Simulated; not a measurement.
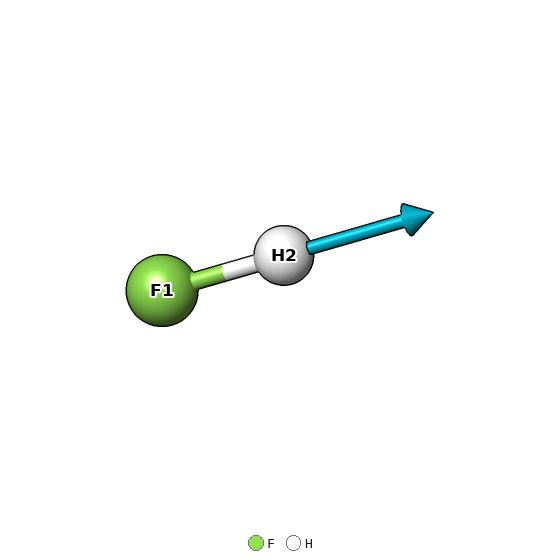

The arrows show one normal mode. Harmonic vibrations computed with RKS PBE0-D4/def2-TZVP at a stationary point of the same level.

> What kind of motion is it?

Mostly F–H stretching.

> At what wavenumber does it lie?

4153 cm⁻¹; it is mode 1 of 1 counted from the lowest.

The PBE0-D4/def2-TZVP vibrational analysis behind this (2 atoms in its input) took 2.1 s of wall time on 4 threads of Intel Xeon at 2.5 GHz. The host was shared, so the time is rough. The program was a development build.
